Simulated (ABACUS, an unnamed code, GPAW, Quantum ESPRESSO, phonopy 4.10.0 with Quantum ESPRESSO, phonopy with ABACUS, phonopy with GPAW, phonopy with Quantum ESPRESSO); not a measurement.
# K3Al (Pm-3m): modes at Γ in several programs

Wanted: relaxed cell and Γ modes of K3Al (Pm-3m), from more than one program.

Program: Quantum ESPRESSO 7.5. Level of theory: DFT PBE, scalar-relativistic, plane waves, JTH PAW pseudopotentials (first level). Results are calculated unless marked as measured.

The structure was built from a prototype and need not be the compound's stable phase.

### 1. Starting point

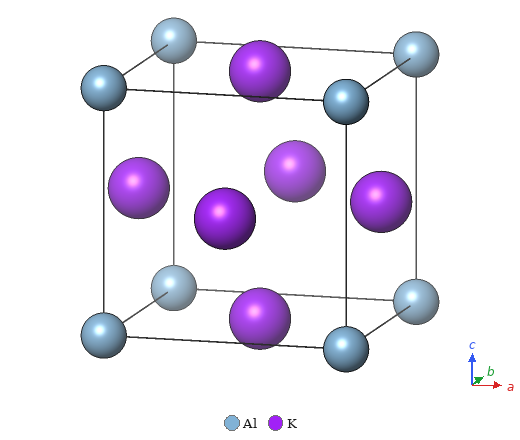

Start, viewed slightly off an axis; aluminium light blue, potassium purple. Some periodic images of atoms are drawn too.

### 2. A probe with smearing

A cheap run with smearing and empty bands tells whether the crystal has a gap, which sets the smearing width and the k meshes later on.

This step: DFT PBE, scalar-relativistic, plane waves, PAW; PAW set soft_1 (unnamed code).

File input.yaml:

```yaml
crystal:
  lattice:
    - [6.06593935, 0.0, 0.0]
    - [0.0, 6.06593935, 0.0]
    - [0.0, 0.0, 6.06593935]
  atoms:
    - { symbol: Al, position: [0.0, 0.0, 0.0] }
    - { symbol: K, position: [0.0, 0.5, 0.5] }
    - { symbol: K, position: [0.5, 0.0, 0.5] }
    - { symbol: K, position: [0.5, 0.5, 0.0] }
kpoints:
  mp_grid: { grid: [4, 4, 4] }
hamiltonian:
  xc: pbe
  pseudopotentials: { kind: paw, paw: { folder: soft_1 } }
scf:
  occupations: { method: gaussian, width: 0.1 }
output:
  forces: true
  stress: true
  eigenvalues: true
```

Started as:

```sh
dft run input.yaml --threads 2 --pin off --max-ram 5120MiB --backend cpu --events-out ev --progress --plain --runs-dir out
```

Numbers of over 12 decimals in the logs are rounded to 6 here.

The log of the run:

```text
Engine: dft, x86_64-unknown-linux-gnu
Pseudopotentials: kind: paw
Pseudopotential: Al, paw, valence charge 3, recommended cutoff 420 eV (normal), soft_1/Al.paw
Pseudopotential: K, paw, valence charge 9, recommended cutoff 420 eV (normal), soft_1/K.paw
Functional definition: PBE
  parameter kappa = 0.804
  parameter beta = 0.066725
  exchange = pbe_x(kappa = kappa, mu = beta*pi^2/3)
  correlation = pbe_c(beta = beta)
Crystal: 4 atoms, lattice volume = 223.200 Å³
Basis set: ecut = 420 eV, 4385 PW (Γ), exchange–correlation on 90×90×90 points (8 copies of the dense FFT grid, shifted against one another)
Bands: 19, of which v1, the nominal top of the filled ones, is band 15 counted from 1 (14 counted from 0)
Symmetry: 48 space group operations
Space group: Pm-3m (ITA 221), of the structure as read, at distance tolerance 6.1e-5 Å
k-points: 10 of 64
Non-local potential: Al, projectors of the file, l = 0: 2, l = 1: 2, l = 2: 1
[...]
E_smearing   = -0.009366  (= −TS)
  E_closure    = -0.000000  (closes the sum)
  Σ components = -5149.557652   (vs F -5149.557652, Δ=0.00e0)
--- Forces (eV/Å), atoms counted from 1 ---
  atom   1  Al    -0.00000000    -0.00000000    -0.00000000
  atom   2  K      0.00000000     0.00000000    -0.00000000
  atom   3  K      0.00000000    -0.00000000    -0.00000000
  atom   4  K      0.00000000    -0.00000000    -0.00000000
  max |Σ_I F_I| component: 3.54e-29 eV/Å
--- Stress (GPa, compression-positive) ---
       -0.794364       0.000000       0.000000
        0.000000      -0.794364       0.000000
        0.000000       0.000000      -0.794364
  P = ⅓ Tr σ = -0.7944 GPa (-7.944 kbar)
--- Band table (eV; the first three rows and the last of 10) ---
  k-point 0: bands = [... 11 lower, -13.1221, -2.2922, 1.4585, 2.6727, 2.6727, 2.6727, 3.7901, 3.7901]
  k-point 1: bands = [... 11 lower, -13.1248, -2.1798, 1.0921, 2.5363, 2.6767, 2.6767, 4.0583, 4.2413]
  k-point 2: bands = [... 11 lower, -13.1259, -2.0488, 0.6834, 2.6809, 2.6809, 3.0734, 3.4178, 4.4580]
  k-point 9: bands = [... 11 lower, -13.0942, -1.8465, 1.9746, 1.9746, 1.9746, 3.0240, 3.0240, 3.0240]
[key lines of the parts left out:]
SCF converged after 7 iterations
Free energy (F): -5149.557652 eV
Fermi energy:    2.113463 eV
```

Elapsed: 1.9 s, on 2 threads of INTEL XEON PLATINUM 8581C at 2.30GHz (Emerald Rapids), shared host; peak memory 0.46 GiB.

Worked out from the results:

* pressure: -0.7944 GPa
* volume per atom: 55.80 Å³
* gap on the k-mesh: 0 eV

No gap opens on this mesh, so smearing is kept; the start stands at -0.79 GPa.

### 3. The level's own cell, Quantum ESPRESSO PBE

A level has its own equilibrium cell, which is sought here; levels that aren't relaxed below take the first one's cell. Plane waves with JTH PAW potentials: the basis doesn't move with the atoms and converges with the cutoff.

This step: DFT PBE, scalar-relativistic, plane waves, JTH PAW pseudopotentials (Quantum ESPRESSO 7.5).

File relax.py:

```python
import os
import numpy as np
from ase.io import read, write
from ase.calculators.espresso import Espresso, EspressoProfile
from ase.constraints import FixSymmetry
from ase.optimize import BFGS
from ase.filters import FrechetCellFilter

def calculator(label):
    return Espresso(profile=EspressoProfile(command='mpirun -n 2 pw.x -nk 2', pseudo_dir=os.path.abspath('pseudo')), directory=label,
                    pseudopotentials={'Al': 'Al.upf', 'K': 'K.upf'}, kpts=(8, 8, 8),
                    input_data=dict(ecutwfc=54.0, ecutrho=270.0, occupations='smearing', smearing='fd', degauss=0.00735, conv_thr=1e-10,
                                    mixing_beta=0.7, electron_maxstep=200, tprnfor=True, tstress=True))

atoms = read('POSCAR')
atoms.set_constraint(FixSymmetry(atoms, symprec=1e-3))
atoms.calc = calculator('relax')
opt = BFGS(FrechetCellFilter(atoms), trajectory='relax.traj')
if not opt.run(fmax=0.002, steps=80):
    raise RuntimeError('relaxation not converged')
print('cell', atoms.cell.cellpar().round(4), 'volume per atom', round(atoms.get_volume() / len(atoms), 4))
```

File POSCAR:

```
Al K 
 1.0000000000000000
     6.0659393499999998    0.0000000000000000    0.0000000000000000
     0.0000000000000000    6.0659393499999998    0.0000000000000000
     0.0000000000000000    0.0000000000000000    6.0659393499999998
 Al  K  
   1   3
Direct
  0.0000000000000000  0.0000000000000000  0.0000000000000000
  0.0000000000000000  0.5000000000000000  0.5000000000000000
  0.5000000000000000  0.0000000000000000  0.5000000000000000
  0.5000000000000000  0.5000000000000000  0.0000000000000000
```

Started as:

```sh
python relax.py
```

The log of the run:

```text
[clock times left out]
Step          Energy          fmax
BFGS:    0    -5148.999183        0.260418
BFGS:    1    -5149.002056        0.256321
BFGS:    2    -5149.081362        0.004705
BFGS:    3    -5149.081394        0.000794
cell [ 5.7699  5.7699  5.7699 90.     90.     90.    ] volume per atom 48.0234
```

The steps of the relaxation:

```csv
step,energy less that of the first step (eV),volume (Å³)
1,0.0000,223.20
2,-0.0029,222.58
3,-0.0822,191.57
4,-0.0822,192.09
```

```csv
"conventional cell, symmetrised",before,after,change
a (Å),6.066,5.770,-4.9 %
b (Å),6.066,5.770,-4.9 %
c (Å),6.066,5.770,-4.9 %
volume (Å³/atom),55.80,48.02,-13.9 %
```

The relaxed structure:

```
CELL_PARAMETERS angstrom
5.76993 0.00000 0.00000
0.00000 5.76993 0.00000
0.00000 0.00000 5.76993
ATOMIC_POSITIONS crystal
Al 0.00000 0.00000 0.00000
K 0.00000 0.50000 0.50000
K 0.50000 0.00000 0.50000
K 0.50000 0.50000 0.00000
```

Numbers from this step:

| Item | Value |
| --- | --- |
| volume per atom | 48.02 Å³ |

The cutoff is raised for this step, since the stress converges more slowly than the forces and a low one would shrink the cell.

### 4. Forces on displaced atoms, Quantum ESPRESSO PBE (own cell)

At the zone centre all cells move alike, so single atoms of the unit cell are moved, by 0.02 Å along the few directions that symmetry leaves unlike.

File forces.py:

```python
import os
import numpy as np
from ase.io import read, write
from ase.calculators.espresso import Espresso, EspressoProfile
from glob import glob

def calculator(label):
    return Espresso(profile=EspressoProfile(command='mpirun -n 2 pw.x -nk 2', pseudo_dir=os.path.abspath('pseudo')), directory=label,
                    pseudopotentials={'Al': 'Al.upf', 'K': 'K.upf'}, kpts=(8, 8, 8),
                    input_data=dict(ecutwfc=40.0, ecutrho=200.0, occupations='smearing', smearing='fd', degauss=0.00735, conv_thr=1e-10,
                                    mixing_beta=0.7, electron_maxstep=200, tprnfor=True, tstress=False))

forces = []
for name in sorted(glob('POSCAR-*')):
    atoms = read(name, format='vasp')
    atoms.calc = calculator(name.replace('POSCAR', 'disp'))
    forces.append(atoms.get_forces())
    print(name, 'energy', round(atoms.get_potential_energy(), 6), 'eV  largest force', round(float(abs(forces[-1]).max()), 5), 'eV/A', flush=True)
np.save('forces.npy', np.array(forces))
```

File POSCAR:

```
Al K 
 1.0000000000000000
     5.7699340000000028    0.0000000000000000    0.0000000000000000
     0.0000000000000000    5.7699340000000028    0.0000000000000000
     0.0000000000000000    0.0000000000000000    5.7699340000000028
 Al  K  
   1   3
Direct
  0.0000000000000000  0.0000000000000000  0.0000000000000000
  0.0000000000000000  0.5000000000000000  0.5000000000000000
  0.5000000000000000  0.0000000000000000  0.5000000000000000
  0.5000000000000000  0.5000000000000000  0.0000000000000000
```

File displace.py:

```python
import phonopy
from phonopy.interface.calculator import read_crystal_structure, write_supercells_with_displacements

cell, info = read_crystal_structure('POSCAR', interface_mode='vasp')
ph = phonopy.Phonopy(cell, supercell_matrix=[1, 1, 1], primitive_matrix='P')
ph.generate_displacements(distance=0.02)
write_supercells_with_displacements('vasp', ph.supercell, ph.supercells_with_displacements)
ph.save('phonopy_disp.yaml')
print(len(ph.supercells_with_displacements), 'displaced supercells of', len(ph.supercell), 'atoms')
```

Started as:

```sh
python displace.py
python forces.py
```

The log of the run:

```text
POSCAR-001 energy -5149.075213 eV  largest force 0.00908 eV/A
POSCAR-002 energy -5149.075119 eV  largest force 0.01768 eV/A
```

The largest force components lie between 0.0091 and 0.018 eV/Å. The forces are taken at 40 Ry, well under the cutoff of the relaxation, so they carry a larger basis error.

### 5. From forces to phonons, Quantum ESPRESSO PBE (own cell)

Forces over shifts give the constants, symmetry fills in the rest, and the drift of the forces is removed so that the acoustic modes vanish at Γ.

File phonons.py:

```python
import numpy as np
import phonopy

ph = phonopy.load('phonopy_disp.yaml', produce_fc=False, is_nac=False)
f = np.load('forces.npy')
ph.forces = f - f.mean(axis=1, keepdims=True)
ph.produce_force_constants()
ph.symmetrize_force_constants()
ph.run_qpoints([[0, 0, 0]])
print('THz', np.round(ph.qpoints.frequencies[0], 3))
ph.set_irreps([0, 0, 0], degeneracy_tolerance=0.05)
ph.show_irreps()
```

Started as:

```sh
python phonons.py
```

The log of the run:

```text
THz [-0.     0.     0.     1.631  1.631  1.631  2.239  2.239  2.239  3.411
  3.411  3.411]

-------------------------------
  Irreducible representations
-------------------------------
q-point: [0. 0. 0.]
Point group: m-3m
Point group at q-point: m-3m

Original rotation matrices:

     1         2         3         4         5         6
 --------  --------  --------  --------  --------  --------
  1  0  0  -1  0  0   0 -1  0   0  1  0  -1  0  0   1  0  0
  0  1  0   0 -1  0   1  0  0  -1  0  0   0 -1  0   0  1  0
  0  0  1   0  0 -1   0  0  1   0  0 -1   0  0  1   0  0 -1

     7         8         9        10        11        12
 --------  --------  --------  --------  --------  --------
  0  1  0   0 -1  0   1  0  0  -1  0  0   0 -1  0   0  1  0
 -1  0  0   1  0  0   0 -1  0   0  1  0  -1  0  0   1  0  0
  0  0  1   0  0 -1   0  0 -1   0  0  1   0  0 -1   0  0  1

    13        14        15        16        17        18
 --------  --------  --------  --------  --------  --------
 -1  0  0   1  0  0   0  1  0   0 -1  0   0  0  1   0  0 -1
  0  1  0   0 -1  0   1  0  0  -1  0  0   1  0  0  -1  0  0
  0  0 -1   0  0  1   0  0 -1   0  0  1   0  1  0   0 -1  0

    19        20        21        22        23        24
 --------  --------  --------  --------  --------  --------
  0  0  1   0  0 -1   0  0  1   0  0 -1   0  0  1   0  0 -1
  0 -1  0   0  1  0  -1  0  0   1  0  0   0  1  0   0 -1  0
  1  0  0  -1  0  0   0 -1  0   0  1  0  -1  0  0   1  0  0

    25        26        27        28        29        30
 --------  --------  --------  --------  --------  --------
  0  0 -1   0  0  1   0  0 -1   0  0  1   0  0 -1   0  0  1
  1  0  0  -1  0  0   0 -1  0   0  1  0  -1  0  0   1  0  0
  0 -1  0   0  1  0  -1  0  0   1  0  0   0  1  0   0 -1  0

    31        32        33        34        35        36
 --------  --------  --------  --------  --------  --------
  0  0 -1   0  0  1   0  1  0   0 -1  0   1  0  0  -1  0  0
[...]
37        38        39        40        41        42
 --------  --------  --------  --------  --------  --------
[...]
43        44        45        46        47        48
 --------  --------  --------  --------  --------  --------
[...]
Transformation matrix:

 1.000  0.000  0.000
 0.000  1.000  0.000
 0.000  0.000  1.000

Rotation matrices after transformation matrix:

     E         i        C4        S4       C4^2       sgh
 --------  --------  --------  --------  --------  --------
[...]
C4        S4       C4^2       sgh       C2        sgd
 --------  --------  --------  --------  --------  --------
[...]
C4^2       sgh       C2        sgd       C3        S6
 --------  --------  --------  --------  --------  --------
[...]
C2        sgd       C3        S6        C4        S4
 --------  --------  --------  --------  --------  --------
[...]
C3        S6        C2        sgd       C3        S6
 --------  --------  --------  --------  --------  --------
[...]
C4        S4        C3        S6        C4        S4
 --------  --------  --------  --------  --------  --------
[...]
0  1  0   0 -1  0   0  0  1   0  0 -1   0  0  1   0  0 -1
  1  0  0  -1  0  0   1  0  0  -1  0  0   0 -1  0   0  1  0

    C3        S6        C2        sgd       C3        S6
 --------  --------  --------  --------  --------  --------
  0 -1  0   0  1  0  -1  0  0   1  0  0   0 -1  0   0  1  0
  0  0  1   0  0 -1   0  0  1   0  0 -1   0  0 -1   0  0  1
 -1  0  0   1  0  0   0  1  0   0 -1  0   1  0  0  -1  0  0

    C2        sgd       C3        S6        C4        S4
 --------  --------  --------  --------  --------  --------
 -1  0  0   1  0  0   0  1  0   0 -1  0   1  0  0  -1  0  0
  0  0 -1   0  0  1   0  0 -1   0  0  1   0  0 -1   0  0  1
  0 -1  0   0  1  0  -1  0  0   1  0  0   0  1  0   0 -1  0

Character table:

  1 (  -0.000): T1u
    ( 3,   0.0) ( 3, 180.0) ( 1,   0.0) ( 1, 180.0) ( 1, 180.0) ( 1,   0.0)
    ( 1,   0.0) ( 1, 180.0) ( 1, 180.0) ( 1,   0.0) ( 1, 180.0) ( 1,   0.0)
    ( 1, 180.0) ( 1,   0.0) ( 1, 180.0) ( 1,   0.0) ( 0,   0.0) ( 0,   0.0)
    ( 1, 180.0) ( 1,   0.0) ( 0,   0.0) ( 0,   0.0) ( 1,   0.0) ( 1, 180.0)
    ( 0,   0.0) ( 0,   0.0) ( 1, 180.0) ( 1,   0.0) ( 0,   0.0) ( 0,   0.0)
    ( 1,   0.0) ( 1, 180.0) ( 0,   0.0) ( 0,   0.0) ( 1,   0.0) ( 1, 180.0)
    ( 0,   0.0) ( 0,   0.0) ( 1, 180.0) ( 1,   0.0) ( 0,   0.0) ( 0,   0.0)
    ( 1, 180.0) ( 1,   0.0) ( 0,   0.0) ( 0,   0.0) ( 1,   0.0) ( 1, 180.0)

  4 (   1.631): T2u
    ( 3,   0.0) ( 3, 180.0) ( 1, 180.0) ( 1,   0.0) ( 1, 180.0) ( 1,   0.0)
    ( 1, 180.0) ( 1,   0.0) ( 1, 180.0) ( 1,   0.0) ( 1,   0.0) ( 1, 180.0)
    ( 1, 180.0) ( 1,   0.0) ( 1,   0.0) ( 1, 180.0) ( 0,   0.0) ( 0,   0.0)
    ( 1,   0.0) ( 1, 180.0) ( 0,   0.0) ( 0,   0.0) ( 1, 180.0) ( 1,   0.0)
    ( 0,   0.0) ( 0,   0.0) ( 1,   0.0) ( 1, 180.0) ( 0,   0.0) ( 0,   0.0)
    ( 1, 180.0) ( 1,   0.0) ( 0,   0.0) ( 0,   0.0) ( 1, 180.0) ( 1,   0.0)
    ( 0,   0.0) ( 0,   0.0) ( 1,   0.0) ( 1, 180.0) ( 0,   0.0) ( 0,   0.0)
    ( 1,   0.0) ( 1, 180.0) ( 0,   0.0) ( 0,   0.0) ( 1, 180.0) ( 1,   0.0)

  7 (   2.239): T1u
[...]
10 (   3.411): T1u
    ( 3,   0.0) ( 3, 180.0) ( 1,   0.0) ( 1, 180.0) ( 1, 180.0) ( 1,   0.0)
    ( 1,   0.0) ( 1, 180.0) ( 1, 180.0) ( 1,   0.0) ( 1, 180.0) ( 1,   0.0)
    ( 1, 180.0) ( 1,   0.0) ( 1, 180.0) ( 1,   0.0) ( 0,   0.0) ( 0,   0.0)
    ( 1, 180.0) ( 1,   0.0) ( 0,   0.0) ( 0,   0.0) ( 1,   0.0) ( 1, 180.0)
    ( 0,   0.0) ( 0,   0.0) ( 1, 180.0) ( 1,   0.0) ( 0,   0.0) ( 0,   0.0)
    ( 1,   0.0) ( 1, 180.0) ( 0,   0.0) ( 0,   0.0) ( 1,   0.0) ( 1, 180.0)
    ( 0,   0.0) ( 0,   0.0) ( 1, 180.0) ( 1,   0.0) ( 0,   0.0) ( 0,   0.0)
    ( 1, 180.0) ( 1,   0.0) ( 0,   0.0) ( 0,   0.0) ( 1,   0.0) ( 1, 180.0)
```

Worked out from the results:

```
highest optical zone-centre mode (no LO-TO term) : 113.8 cm⁻¹
lowest optical zone-centre mode                  : 54.41 cm⁻¹
```

No LO-TO term; unit eigenvectors of the mass-weighted matrix. The modes at Γ (shares of kinetic energy by element, %):

```csv
mode,frequency (cm⁻¹),symmetry,Al %,K %
1,0.0,T1u,19,81
2,0.0,T1u,19,81
3,0.0,T1u,19,81
4,54.4,T2u,0,100
5,54.4,T2u,0,100
6,54.4,T2u,0,100
7,74.7,T1u,81,19
8,74.7,T1u,81,19
9,74.7,T1u,81,19
10,113.8,T1u,1,99
11,113.8,T1u,1,99
12,113.8,T1u,1,99
```

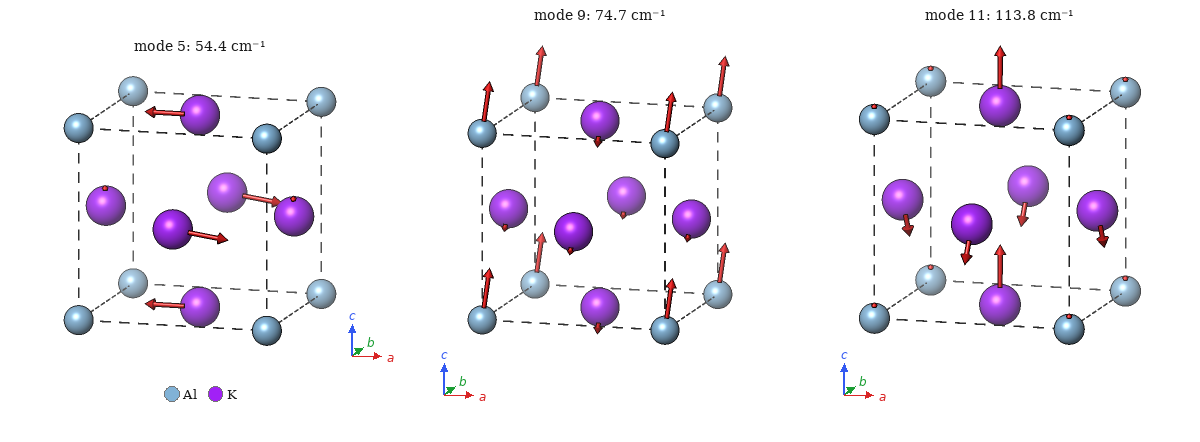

Displacement patterns of modes 5, 9 and 11 at Γ; arrows are exaggerated. Some periodic images of atoms are drawn too.

The lowest optical mode at Γ lies at 54 cm⁻¹.

### 6. The level's own cell, GPAW PBE

A level has its own equilibrium cell, which is sought here; levels that aren't relaxed below take the first one's cell. Plane waves don't move with the atoms and converge with the cutoff; the PAW setups add fixed atomic parts.

This step: DFT PBE, scalar-relativistic, plane waves, GPAW PAW setups (GPAW 26.7.0).

File relax.py:

```python
import os
import numpy as np
from ase.io import read, write
from gpaw import GPAW, PW, FermiDirac
from ase.constraints import FixSymmetry
from ase.optimize import BFGS
from ase.filters import FrechetCellFilter

def calculator(label):
    return GPAW(mode=PW(650), xc='PBE', kpts={'size': (8, 8, 8), 'gamma': True}, occupations=FermiDirac(0.1),
                convergence={'forces': 1e-4, 'density': 1e-7}, maxiter=200, txt=label + '.txt')

atoms = read('POSCAR')
atoms.set_constraint(FixSymmetry(atoms, symprec=1e-3))
atoms.calc = calculator('relax')
opt = BFGS(FrechetCellFilter(atoms), trajectory='relax.traj')
if not opt.run(fmax=0.002, steps=80):
    raise RuntimeError('relaxation not converged')
print('cell', atoms.cell.cellpar().round(4), 'volume per atom', round(atoms.get_volume() / len(atoms), 4))
```

POSCAR is that of step 4.

Started as:

```sh
mpirun -n 2 gpaw python relax.py
```

The log of the run:

```text
[clock times left out]
Step          Energy          fmax
BFGS:    0       -6.209017        0.005455
BFGS:    1       -6.209019        0.005337
BFGS:    2       -6.209038        0.000019
cell [ 5.7647  5.7647  5.7647 90.     90.     90.    ] volume per atom 47.8939
cell [ 5.7647  5.7647  5.7647 90.     90.     90.    ] volume per atom 47.8939
```

Little changed from the start: no atom moved by 0.005 Å and no cell edge by 0.1 %.

Worked out from the results:

| Property | Result |
| --- | --- |
| volume per atom | 47.89 Å³ |

Its volume is 0.3 % below that of the first level. The cutoff is raised for this step, since the stress converges more slowly than the forces and a low one would shrink the cell.

### 7. Displaced cells, GPAW PBE (own cell)

File forces.py:

```python
import os
import numpy as np
from ase.io import read, write
from gpaw import GPAW, PW, FermiDirac
from glob import glob
from ase.parallel import parprint, world

def calculator(label):
    return GPAW(mode=PW(600), xc='PBE', kpts={'size': (8, 8, 8), 'gamma': True}, occupations=FermiDirac(0.1),
                convergence={'forces': 1e-4, 'density': 1e-7}, maxiter=200, txt=label + '.txt')

forces = []
for name in sorted(glob('POSCAR-*')):
    atoms = read(name, format='vasp')
    atoms.calc = calculator(name.replace('POSCAR', 'disp'))
    forces.append(atoms.get_forces())
    parprint(name, 'energy', round(atoms.get_potential_energy(), 6), 'eV  largest force', round(float(abs(forces[-1]).max()), 5), 'eV/A', flush=True)
if world.rank == 0:
    np.save('forces.npy', np.array(forces))
```

File POSCAR:

```
Al K 
 1.0000000000000000
     5.7647454000000025    0.0000000000000000    0.0000000000000000
     0.0000000000000000    5.7647454000000025    0.0000000000000000
     0.0000000000000000    0.0000000000000000    5.7647454000000025
 Al  K  
   1   3
Direct
  0.0000000000000000  0.0000000000000000  0.0000000000000000
  0.0000000000000000  0.5000000000000000  0.5000000000000000
  0.5000000000000000  0.0000000000000000  0.5000000000000000
  0.5000000000000000  0.5000000000000000  0.0000000000000000
```

displace.py is that of step 4.

Started as:

```sh
python displace.py
mpirun -n 2 gpaw python forces.py
```

The log of the run:

```text
POSCAR-001 energy -6.155384 eV  largest force 0.00909 eV/A
POSCAR-002 energy -6.155291 eV  largest force 0.01772 eV/A
```

Worked out from the results:

```
net force left over, by displaced cell : 0, 1.00e-5 eV/Å
```

The largest force components lie between 0.0091 and 0.018 eV/Å.

[end of part 1 of 3]

[Host names and launcher messages were left out of these logs when they were recorded.]

[Logs are printed without paths, hosts, clocks, repeated set-up lines and the standing remarks that a program may print on its own settings, such as how far it seeks lower states.]

[Hosts, paths, dates, database ids (printed as entryN), source tags and the programs' standing remarks are cut or masked in the printed files.]
